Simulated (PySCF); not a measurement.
NMR shielding calculation of GaH₃F (charge −1)

- system: GaH₃F, charge −1
- method: GIAO PBE0/aug-pcSseg-2 NMR shielding, non-relativistic, gas phase (PySCF 2.14.0)

The geometry comes from this level: PBE0-D3(BJ)/def2-TZVPD. Figures and captions count atoms from 1; the log counts them from 0 in places.

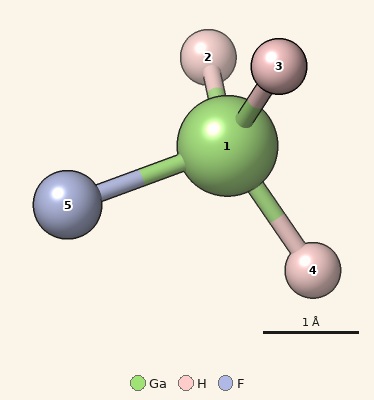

Fig. 1: The structure as given in the input (ball-and-stick view, seen at a tilt; atoms are numbered from 1 in the order of the input). Sticks mark near contacts.

### Input
```
{"job": {"kind": "nmr", "xc": "PBE0", "basis": "aug-pcSseg-2"}, "charge": -1, "multiplicity": 1, "parts": [{"atoms": "0-3", "charge": 0, "multiplicity": 1}, {"atoms": "4-4", "charge": -1, "multiplicity": 1}]}
Ga     0.132209    -0.243898     0.090797
H      0.903594     0.639077    -1.024837
H     -1.238290     0.455705     0.592972
H      1.096799    -0.665675     1.320024
F     -0.364103    -1.820382    -0.745657
```

The first line tells a small driver script what to run in PySCF; the rest is the geometry in Å.

Command:
```bash
OMP_NUM_THREADS=1 python <driver script> task.json out
```

### Log
```
coarse grid: 20136 points
cycle   1  E = -2026.1721765951  dE = -7.912e-01  |g| = 1.235e+00  |ddm| = 1.586e+00
cycle   2  E = -2025.8458648029  dE =  3.263e-01  |g| = 2.005e+00  |ddm| = 1.176e+00
cycle   3  E = -2026.2949807815  dE = -4.491e-01  |g| = 2.748e-01  |ddm| = 8.380e-01
cycle   4  E = -2026.3053583849  dE = -1.038e-02  |g| = 1.032e-01  |ddm| = 1.415e-01
cycle   5  E = -2026.3062473243  dE = -8.889e-04  |g| = 1.517e-02  |ddm| = 3.944e-02
cycle   6  E = -2026.3062763589  dE = -2.903e-05  |g| = 2.461e-03  |ddm| = 1.254e-02
cycle   7  E = -2026.3062775737  dE = -1.215e-06  |g| = 1.861e-04  |ddm| = 2.204e-03
final grid: 41016 points
cycle   8  E = -2026.3063487427  dE = -1.713e-07  |g| = 2.333e-04  |ddm| = 1.480e-03
cycle   9  E = -2026.3063487336  dE =  9.096e-09  |g| = 3.602e-04  |ddm| = 2.462e-04
cycle  10  E = -2026.3063487497  dE = -1.609e-08  |g| = 2.820e-05  |ddm| = 1.355e-04
cycle  11  E = -2026.3063487498  dE = -1.169e-10  |g| = 4.809e-06  |ddm| = 1.792e-05
converged SCF energy = -2026.3063487498

GIAO shielding tensors (ppm)
atom      isotropic    diamagn.    paramagn.     s11        s22        s33       span
  0 Ga    1534.155    2634.712   -1100.557   1464.786   1464.833   1672.846    208.059
  1 H       26.816      27.992      -1.175     21.220     23.364     35.865     14.645
  2 H       26.815      27.979      -1.164     21.221     23.363     35.861     14.640
  3 H       26.816      28.052      -1.236     21.221     23.364     35.865     14.644
  4 F      451.728     468.950     -17.221    416.480    469.334    469.371     52.890

== part 1 alone, relaxed ==
coarse grid: 14832 points
cycle   1  E = -1926.3420508767  dE = -7.212e-01  |g| = 1.082e+00  |ddm| = 1.816e+00
cycle   2  E = -1926.2805544958  dE =  6.150e-02  |g| = 1.432e+00  |ddm| = 8.052e-01
cycle   3  E = -1926.4012109124  dE = -1.207e-01  |g| = 8.173e-02  |ddm| = 4.855e-01
cycle   4  E = -1926.4016068042  dE = -3.959e-04  |g| = 3.610e-03  |ddm| = 2.486e-02
cycle   5  E = -1926.4016098055  dE = -3.001e-06  |g| = 1.644e-03  |ddm| = 6.329e-03
final grid: 29408 points
cycle   6  E = -1926.4016138015  dE =  2.202e-07  |g| = 2.877e-03  |ddm| = 2.846e-03
cycle   7  E = -1926.4016130364  dE =  7.651e-07  |g| = 4.687e-03  |ddm| = 2.525e-03
cycle   8  E = -1926.4016143679  dE = -1.332e-06  |g| = 1.075e-04  |ddm| = 1.433e-03
cycle   9  E = -1926.4016143697  dE = -1.772e-09  |g| = 7.366e-07  |ddm| = 9.501e-05
cycle  10  E = -1926.4016143697  dE =  0.000e+00  |g| = 5.360e-08  |ddm| = 5.152e-06
converged SCF energy = -1926.4016143697

GIAO shielding tensors (ppm)
atom      isotropic    diamagn.    paramagn.     s11        s22        s33       span
  0 Ga    1153.020    2637.740   -1484.720    967.173    967.259   1524.627    557.453
  1 H       24.935      27.745      -2.809     19.893     22.179     32.735     12.842
  2 H       24.936      27.746      -2.810     19.892     22.179     32.736     12.844
  3 H       24.936      27.745      -2.810     19.893     22.179     32.735     12.843

== part 2 alone, relaxed ==
coarse grid: 1088 points
cycle   1  E = -99.6515773739  dE = -8.226e-02  |g| = 8.618e-01  |ddm| = 2.596e-01
cycle   2  E = -97.4414101161  dE =  2.210e+00  |g| = 3.370e+00  |ddm| = 2.048e+00
cycle   3  E = -99.7953725305  dE = -2.354e+00  |g| = 9.311e-02  |ddm| = 1.827e+00
cycle   4  E = -99.7957598057  dE = -3.873e-04  |g| = 6.133e-02  |ddm| = 6.435e-02
cycle   5  E = -99.7963306211  dE = -5.708e-04  |g| = 1.178e-02  |ddm| = 1.736e-02
cycle   6  E = -99.7963525579  dE = -2.194e-05  |g| = 1.154e-03  |ddm| = 3.805e-03
cycle   7  E = -99.7963527718  dE = -2.139e-07  |g| = 2.733e-05  |ddm| = 4.254e-04
final grid: 11608 points
cycle   8  E = -99.7948701590  dE = -5.758e-06  |g| = 5.680e-04  |ddm| = 3.824e-03
cycle   9  E = -99.7948701357  dE =  2.335e-08  |g| = 6.011e-04  |ddm| = 3.248e-04
cycle  10  E = -99.7948701782  dE = -4.252e-08  |g| = 2.737e-04  |ddm| = 3.075e-04
cycle  11  E = -99.7948701900  dE = -1.184e-08  |g| = 1.360e-05  |ddm| = 1.077e-04
cycle  12  E = -99.7948701901  dE = -3.290e-11  |g| = 3.311e-07  |ddm| = 5.736e-06
converged SCF energy = -99.7948701901

GIAO shielding tensors (ppm)
atom      isotropic    diamagn.    paramagn.     s11        s22        s33       span
  0 F      479.865     479.865       0.000    479.865    479.865    479.865      0.000
```

### Key numbers

- outcome: converged
- total energy: −2026.306349 hartree
- HOMO: −2.43 eV
- LUMO: 2.76 eV
- isotropic shielding, Ga: 1534.2 ppm
- isotropic shielding, H: 26.8 ppm
- isotropic shielding, F: 451.7 ppm
- hardware: 1 CPU thread, shared host
- wall time: 24 s
- peak memory: 0.73 GiB

Spin–orbit coupling is left out, which matters for the heavy atoms.

Hardware: one thread of Intel Xeon Platinum 8488C. The machine was shared with other jobs.
